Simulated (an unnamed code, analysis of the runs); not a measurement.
# Conductance against length: trans-(CH=CH)1 chain with thiolate ends, between Au (111) faces with adatoms, and longer members, part 2 of 5

Wanted: G and thermopower along the series, and a fit against length.

unnamed code; DFT PBE, plane waves, PAW; relaxation of a junction, electrodes held but for their tips (the session's first sound run).

So far. Step 2 (Relaxing the junction, 80 atoms, molecule oligoene 1 …): The largest force component on a free atom ends at 0.044 eV/Å, under the limit of 0.05. The apex atoms end 7.70 Å apart, and their nearest bridge atoms lie at 2.28 Å (Au–S) and 2.28 Å (Au–S).

### Step 3. Transmission between the leads, 80 atoms, molecule oligoene 1, thiolate ends, units 1

This step: DFT PBE, plane waves, PAW; transmission of a junction between electrodes (unnamed code).

The cell is now read as a scatterer between two semi-infinite leads, named by two sites one period apart. The scattering states in its self-consistent potential are matched to the leads' states at each energy. A mesh across the current samples the surface zone of the faces.

The input, input.yaml:

```yaml
crystal:
  lattice:
    - [8.8246926292, 0.0, 0.0]
    - [4.4123463146, 7.6424079975, 0.0]
    - [0.0, 0.0, 28.791690654]
  atoms:
    - { symbol: Au, position: [0.722222222, 0.722222222, 3.0e-10] }
    - { symbol: Au, position: [0.722222222, 0.055555556, 3.0e-10] }
    - { symbol: Au, position: [0.722222222, 0.388888889, 3.0e-10] }
    - { symbol: Au, position: [0.055555556, 0.722222222, 3.0e-10] }
    - { symbol: Au, position: [0.055555556, 0.055555556, 3.0e-10] }
    - { symbol: Au, position: [0.055555556, 0.388888889, 3.0e-10] }
    - { symbol: Au, position: [0.388888889, 0.722222222, 3.0e-10] }
    - { symbol: Au, position: [0.388888889, 0.055555556, 3.0e-10] }
    - { symbol: Au, position: [0.388888889, 0.388888889, 3.0e-10] }
    - { symbol: Au, position: [0.833333333, 0.833333333, 0.0834191073] }
    - { symbol: Au, position: [0.833333333, 0.166666667, 0.0834191073] }
    - { symbol: Au, position: [0.833333333, 0.5, 0.0834191073] }
    - { symbol: Au, position: [0.166666667, 0.833333333, 0.0834191073] }
    - { symbol: Au, position: [0.166666667, 0.166666667, 0.0834191073] }
    - { symbol: Au, position: [0.166666667, 0.5, 0.0834191073] }
    - { symbol: Au, position: [0.5, 0.833333333, 0.0834191073] }
    - { symbol: Au, position: [0.5, 0.166666667, 0.0834191073] }
    - { symbol: Au, position: [0.5, 0.5, 0.0834191073] }
    - { symbol: Au, position: [0.944444444, 0.944444444, 0.1668382143] }
    - { symbol: Au, position: [0.944444444, 0.277777778, 0.1668382143] }
    - { symbol: Au, position: [0.944444444, 0.611111111, 0.1668382143] }
    - { symbol: Au, position: [0.277777778, 0.944444444, 0.1668382143] }
    - { symbol: Au, position: [0.277777778, 0.277777778, 0.1668382143] }
    - { symbol: Au, position: [0.277777778, 0.611111111, 0.1668382143] }
    - { symbol: Au, position: [0.611111111, 0.944444444, 0.1668382143] }
    - { symbol: Au, position: [0.611111111, 0.277777778, 0.1668382143] }
    - { symbol: Au, position: [0.611111111, 0.611111111, 0.1668382143] }
    - { symbol: Au, position: [0.055555556, 0.055555556, 0.2502573213] }
    - { symbol: Au, position: [0.055555556, 0.388888889, 0.2502573213] }
    - { symbol: Au, position: [0.055555556, 0.722222222, 0.2502573213] }
    - { symbol: Au, position: [0.388888889, 0.055555556, 0.2502573213] }
    - { symbol: Au, position: [0.388888889, 0.388888889, 0.2502573213] }
    - { symbol: Au, position: [0.388888889, 0.722222222, 0.2502573213] }
    - { symbol: Au, position: [0.722222222, 0.055555556, 0.2502573213] }
    - { symbol: Au, position: [0.722222222, 0.388888889, 0.2502573213] }
    - { symbol: Au, position: [0.722222222, 0.722222222, 0.2502573213] }
    - { symbol: Au, position: [0.4998166537, 0.4998702474, 0.3245298351] }
    - { symbol: S, position: [0.4181649481, 0.441407097, 0.3943516404] }
    - { symbol: C, position: [0.5140624485, 0.5060351294, 0.4351039656] }
    - { symbol: C, position: [0.4859375515, 0.4939648706, 0.481476928] }
    - { symbol: S, position: [0.5818350519, 0.558592903, 0.5222292532] }
    - { symbol: H, position: [0.5988887706, 0.5570024898, 0.4244383941] }
    - { symbol: H, position: [0.4011112294, 0.4429975102, 0.4921424995] }
    - { symbol: Au, position: [0.5001833463, 0.5001297526, 0.5920510584] }
    - { symbol: Au, position: [0.277777778, 0.277777778, 0.6663235723] }
    - { symbol: Au, position: [0.277777778, 0.611111111, 0.6663235723] }
    - { symbol: Au, position: [0.277777778, 0.944444444, 0.6663235723] }
    - { symbol: Au, position: [0.611111111, 0.277777778, 0.6663235723] }
    - { symbol: Au, position: [0.611111111, 0.611111111, 0.6663235723] }
    - { symbol: Au, position: [0.611111111, 0.944444444, 0.6663235723] }
    - { symbol: Au, position: [0.944444444, 0.277777778, 0.6663235723] }
    - { symbol: Au, position: [0.944444444, 0.611111111, 0.6663235723] }
    - { symbol: Au, position: [0.944444444, 0.944444444, 0.6663235723] }
    - { symbol: Au, position: [0.388888889, 0.388888889, 0.7497426793] }
    - { symbol: Au, position: [0.388888889, 0.722222222, 0.7497426793] }
    - { symbol: Au, position: [0.388888889, 0.055555556, 0.7497426793] }
    - { symbol: Au, position: [0.722222222, 0.388888889, 0.7497426793] }
    - { symbol: Au, position: [0.722222222, 0.722222222, 0.7497426793] }
    - { symbol: Au, position: [0.722222222, 0.055555556, 0.7497426793] }
    - { symbol: Au, position: [0.055555556, 0.388888889, 0.7497426793] }
    - { symbol: Au, position: [0.055555556, 0.722222222, 0.7497426793] }
    - { symbol: Au, position: [0.055555556, 0.055555556, 0.7497426793] }
    - { symbol: Au, position: [0.5, 0.5, 0.8331617863] }
    - { symbol: Au, position: [0.5, 0.833333333, 0.8331617863] }
    - { symbol: Au, position: [0.5, 0.166666667, 0.8331617863] }
    - { symbol: Au, position: [0.833333333, 0.5, 0.8331617863] }
    - { symbol: Au, position: [0.833333333, 0.833333333, 0.8331617863] }
    - { symbol: Au, position: [0.833333333, 0.166666667, 0.8331617863] }
    - { symbol: Au, position: [0.166666667, 0.5, 0.8331617863] }
    - { symbol: Au, position: [0.166666667, 0.833333333, 0.8331617863] }
    - { symbol: Au, position: [0.166666667, 0.166666667, 0.8331617863] }
    - { symbol: Au, position: [0.611111111, 0.611111111, 0.9165808933] }
    - { symbol: Au, position: [0.611111111, 0.944444444, 0.9165808933] }
    - { symbol: Au, position: [0.611111111, 0.277777778, 0.9165808933] }
    - { symbol: Au, position: [0.944444444, 0.611111111, 0.9165808933] }
    - { symbol: Au, position: [0.944444444, 0.944444444, 0.9165808933] }
    - { symbol: Au, position: [0.944444444, 0.277777778, 0.9165808933] }
    - { symbol: Au, position: [0.277777778, 0.611111111, 0.9165808933] }
    - { symbol: Au, position: [0.277777778, 0.944444444, 0.9165808933] }
    - { symbol: Au, position: [0.277777778, 0.277777778, 0.9165808933] }
kpoints:
  mp_grid: { grid: [4, 4, 1] }
scf:
  occupations: { method: fermi_dirac, width: 0.1 }
hamiltonian:
  xc: pbe
output:
  transmission: { leads: [[71, 0]], e_range: [-0.7, 0.7], de: 0.035, kmesh: [4, 4] }
  dos: { projected: true, e_range: [-5, 4] }
  write_potential: true
  write_density: true
  volumetric_format: npy
```

On the command line:

```
$ dft run input.yaml --threads 16 --pin off --max-ram 61440MiB --backend cuda --events-out ev --progress --plain --runs-dir out --max-vram 78GiB
```

Numbers of over 12 decimals in the logs are rounded to 6 here.

The log of the run:

```text
[...]
Crystal: 80 atoms, lattice volume = 1941.766 Å³
Basis set: ecut = 420 eV, 37939 PW (Γ)
Bands: 857, of which v1, the nominal top of the filled ones, is band 714 counted from 1 (713 counted from 0)
Symmetry: 2 space group operations
[...]
k-points: 10 of 16
[...]
SCF iter   1: F=—  HF=-975381.792059 eV  |F-HF|=—  |Δ(HF+E_count)|=         —  Δρ=5.26e-3  dr2=2.14e1  ethr=1.77e-3  ⟨swp⟩=6.0  Hψ=32691  notcnv=0  defer=465
[...]
SCF iter   6: F=—  HF=-975381.361026 eV  |F-HF|=—  |Δ(HF+E_count)|=   1.48e-3  Δρ=3.34e-5  dr2=5.17e-5  ethr=3.86e-8  ⟨swp⟩=2.0  Hψ=11761  notcnv=0  defer=958
[...]
SCF iter   9: F=—  HF=-975381.382901 eV  |F-HF|=—  |Δ(HF+E_count)|=   2.86e-7  Δρ=4.47e-6  dr2=7.73e-7  ethr=1.49e-10  ⟨swp⟩=2.0  Hψ=11740  notcnv=0  defer=928
[...]
SCF iter  11: F=-975381.382901 eV  HF=-975381.382901 eV  |F-HF|=1.44e-8  |Δ(HF+E_count)|=   8.61e-9  Δρ=7.06e-7  dr2=2.07e-8  ethr=7.00e-12  ⟨swp⟩=13.0  Hψ=39558  notcnv=0
SCF 1 converged in 11 iterations: F = -975381.382901 eV  dr2 = 2.07e-8
[...]
transmission: 45 of 450 steps passed
transmission: 96 of 450 steps passed
[...]
transmission: 450 of 450 steps passed
[...]
SCF converged after 11 iterations
[...]
--- Transmission ---
  basis      : 595 plane waves across, 45 finite elements along
  points     : 10, standing for a mesh of 4 x 4
  on the GPU : 10 of these points
  filling    : by the input's occupations and mesh, since the crystals that have channels conduct as metals do. If one of these is a semiconductor, that mesh has misplaced its level
  energies   : 41 from -0.700000 to 0.700000 eV about the Fermi level, 0.035000 eV apart; the leads are filled to 0.000000 eV, and channels, transmission and decay are at 0.000000 eV
  crystal 0  : Au9, at the sites [71, 0], period 2.4018 Å, over 19.21 Å; its Hamiltonian steps by up to 23.1 meV
    offset         : up to 0.0000 Å between an atom of the period and one for which it stands
    filled         : 2.0 meV over the level at which it is neutral
    channels       : 7.687500e0 a spin
    conductance    : 8.8280e14 S/m² at 300 K; may be off by some 0.0 % by where its bands' edges are placed, 11.4 % from the k-mesh, 0.0 % from the distance to neutral
  junction   : crystal 0 to crystal 0, -0.50 to 25.89 Å
    transmission   : 8.579253e-1 a spin
    conductance    : 9.2038e13 S/m² at 300 K (8.4901e13 on every other point, 9.1623e13 on every other energy)
    error estimate : 0.5 % from the energy spacing and 0.2 % from band edges of the leads and from resonances (wavevectors taken as independent; lower de), 12.5 % from the k-mesh, 23.0 % from the steps of its leads' Hamiltonians or their offsets (lay more layers), 0.7 % from the distance to neutral
    resistance     : 9.7328e-3 Ω µm² beyond half of each lead's own
```

The job ended after 2.8 min (1 × NVIDIA GB200 with 16 threads of Arm Neoverse V2, shared host; peak memory 17 GiB).

Reading the cycles: dr2 is the Hartree energy of the density residual (eV), the measure of convergence; HF is the Harris–Foulkes estimate of the energy, which meets the free energy F at convergence.

Numbers from this step:

```yaml
energy_at_zero_smearing: -975380.8705 eV
transmission_at_the_energy_nearest_the_fermi_level_one_spin: 0.8579
step_of_the_lead_s_hamiltonian: 23.1 meV
conductance_of_the_junction: 0.8011 G₀
conductance_of_the_bulk_lead_a_3x3_cell_mean_over_the_mesh: 7.684 G₀
channels_of_the_bulk_lead_one_spin_mean_over_the_mesh: 7.688
```

The transmission, one spin by energy, zero at the Fermi level:

| energy (eV) | transmission, one spin |
| --- | --- |
| -0.700 | 0.0565 |
| -0.595 | 0.0657 |
| -0.490 | 0.0826 |
| -0.385 | 0.122 |
| -0.280 | 0.211 |
| -0.175 | 0.446 |
| -0.070 | 0.936 |
| -0.035 | 0.963 |
| 0.000 | 0.858 |
| 0.070 | 0.509 |
| 0.175 | 0.214 |
| 0.280 | 0.125 |
| 0.385 | 0.0971 |
| 0.490 | 0.0423 |
| 0.595 | 0.0305 |
| 0.700 | 0.0238 |

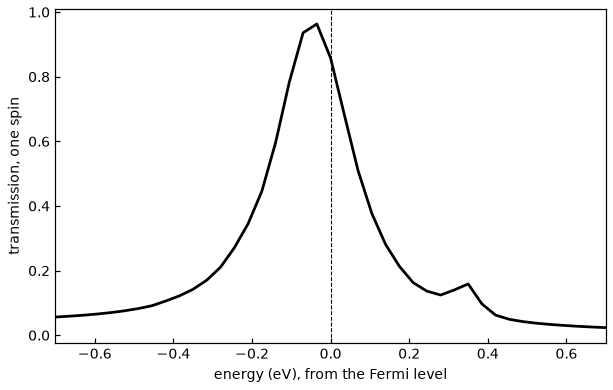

Transmission, one spin, plotted against energy.

Open channels of the lead, one spin against energy, zero at the Fermi level:

| energy (eV) | open channels of the lead, one spin |
| --- | --- |
| -0.700 | 5.69 |
| -0.595 | 5.81 |
| -0.490 | 5.81 |
| -0.385 | 6.56 |
| -0.280 | 7.69 |
| -0.175 | 7.69 |
| -0.070 | 7.69 |
| 0.000 | 7.69 |
| 0.070 | 7.69 |
| 0.175 | 7.69 |
| 0.280 | 7.31 |
| 0.385 | 7.31 |
| 0.490 | 7.31 |
| 0.595 | 7.31 |
| 0.700 | 7.31 |

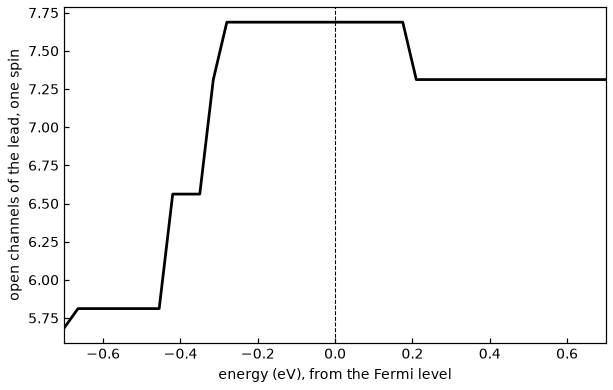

Open channels of the lead, one spin, plotted against energy.

The planar mean of the electrostatic potential energy, less the Fermi level oscillates, so the rows of the table below give means over windows of 2 Å about each position, cut where the curve ends. Its maxima inside the range that stand out by 2 % of the span (Å: eV): 1.2: 0.875, 3.6: 0.935, 6.0: 0.948, 10.5: 4.37, 13.1: 4.29, 16.0: 4.41, 20.4: 0.890, 22.9: 0.724, 25.0: 0.516, 27.5: 0.738. Its minima: 2.4: -16.2, 4.9: -16.1, 7.3: -15.6, 12.4: 3.17, 14.0: 3.18, 19.1: -16, 21.6: -16.2, 24.0: -16.1, 26.5: -16.0.

The planar mean of the electrostatic potential energy, less the Fermi level by z; means over each step:

| z (Å) | planar mean of the electrostatic potential energy, less the Fermi level (eV) |
| --- | --- |
| 0 | -9.37 |
| 2 | -8.58 |
| 4 | -7.08 |
| 6 | -6.20 |
| 8 | -5.11 |
| 10 | 3.51 |
| 12 | 3.43 |
| 14 | 3.57 |
| 16 | 3.65 |
| 18 | -1.64 |
| 20 | -6.88 |
| 22 | -8.50 |
| 24 | -9.46 |
| 26 | -8.67 |
| 28 | -5.17 |

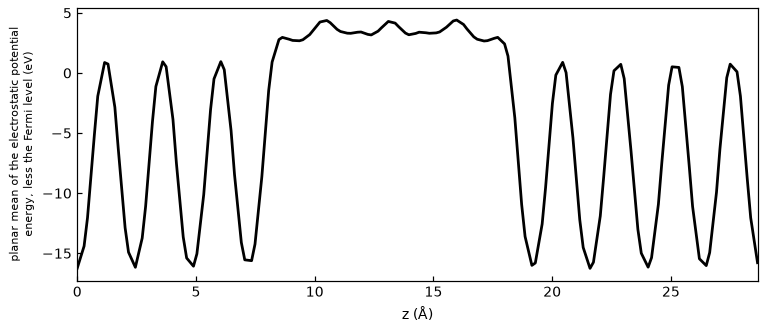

Planar mean of the electrostatic potential energy, less the Fermi level against z.

By hand: the program gives 9.2038 × 10^13 S/m² over the cell's cross-section of 67.44 Å² = 6.744 × 10^-19 m², so one cell conducts 6.207 × 10^-5 S. Divided by G0 = 2e²/h = 7.748 × 10^-5 S this is 0.801 G0, a resistance of 16.1 kΩ.

The conductance is 0.801 G₀. The value hangs on where a semilocal functional puts the molecule's levels, which is known only roughly. The lead's Hamiltonian steps by 23.1 meV, which the program lets pass, though it counts in the error estimate. The largest term of the program's error estimate is 23 %, from the steps of its leads' Hamiltonians or their offsets.

### Step 4. Landauer integrals, 80 atoms

This step: Landauer integrals over the computed T(E), interpolated linearly between its energies (analysis of the runs above).

Conductance and thermopower are moments of T(E) over the thermal window; sliding the window along E stands for a gate that leaves T(E) rigid.

Numbers from this step:

```yaml
conductance_at_300_k_interpolated_from_t_e: 0.7962 G₀
thermopower_at_300_k: 23.74 μV/K
lorenz_number_over_l0: 0.7979
```

T(E) held rigid; rough near sharp steps of T(E). Table of conductance at 300 K by shift of the leads' level:

| shift of the leads' level (eV) | conductance at 300 K (G₀) |
| --- | --- |
| -0.350 | 0.151 |
| -0.300 | 0.200 |
| -0.250 | 0.279 |
| -0.200 | 0.399 |
| -0.150 | 0.572 |
| -0.100 | 0.763 |
| -0.050 | 0.865 |
| 0.000 | 0.796 |
| 0.050 | 0.613 |
| 0.100 | 0.424 |
| 0.150 | 0.284 |
| 0.200 | 0.196 |
| 0.250 | 0.150 |
| 0.300 | 0.137 |
| 0.350 | 0.126 |

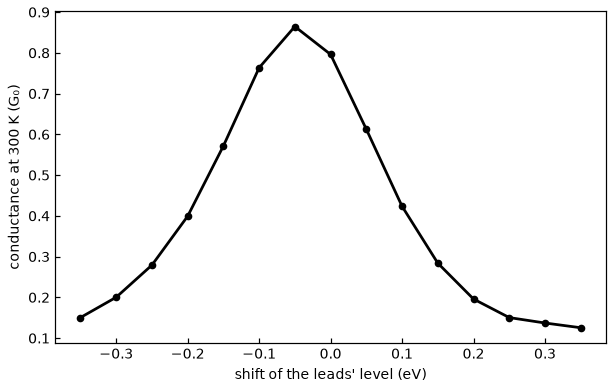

Conductance at 300 K, plotted against shift of the leads' level.

T(E) held rigid; rough near sharp steps of T(E). Thermopower at 300 K against shift of the leads' level:

| shift of the leads' level (eV) | thermopower at 300 K (μV/K) |
| --- | --- |
| -0.350 | -39.7 |
| -0.300 | -47.1 |
| -0.250 | -52.0 |
| -0.200 | -53.0 |
| -0.150 | -46.8 |
| -0.100 | -28.8 |
| -0.050 | -2.80 |
| 0.000 | 23.7 |
| 0.050 | 44.8 |
| 0.100 | 56.4 |
| 0.150 | 58.3 |
| 0.200 | 50.1 |
| 0.250 | 29.1 |
| 0.300 | 11.6 |
| 0.350 | 28.1 |

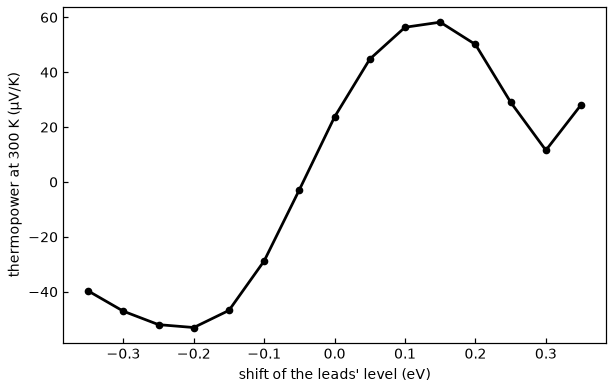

Thermopower at 300 K against shift of the leads' level.

The two levels move by half the bias each and T(E) is held rigid. Table of current from the zero-bias T(E) by bias:

| bias (V) | current from the zero-bias T(E) (μA) |
| --- | --- |
| 0.000 | 0 |
| 0.100 | 6.02 |
| 0.200 | 11.2 |
| 0.300 | 15.2 |
| 0.400 | 17.9 |
| 0.500 | 19.9 |
| 0.600 | 21.4 |
| 0.700 | 22.6 |
| 0.800 | 23.5 |

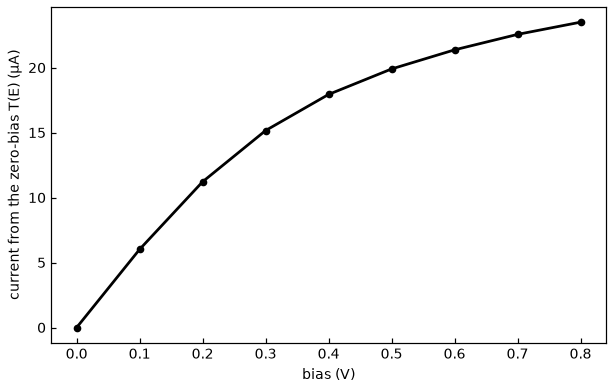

Current from the zero-bias T(E), plotted against bias.

By hand, Mott's formula: S = −(π²k²T/3e) d ln T/dE, and π²k²T/3e = 7.33 μV/K × eV at 300 K. The computed T is 0.936 at -0.070 eV and 0.509 at +0.070 eV, so d ln T/dE ≈ -4.35 per eV and S ≈ 31.9 μV/K, against 23.7 from the integrals. The two differ since ln T is not straight over the thermal window.

The thermopower is 23.7 μV/K. The Lorenz ratio is 0.80, where the Wiedemann-Franz law gives 1. These values rest on a semilocal level alignment and on the mesh across the current. Moving the level by up to 0.1 eV either way gives -29 to 56 μV/K.

(Continued in part 3 of 5.)

[Logs are printed without paths, hosts, clocks, repeated set-up lines and the standing remarks that a program may print on its own settings, such as how far it seeks lower states.]

[Hosts, paths, dates, database ids (printed as entryN), source tags and the programs' standing remarks are cut or masked in the printed files.]
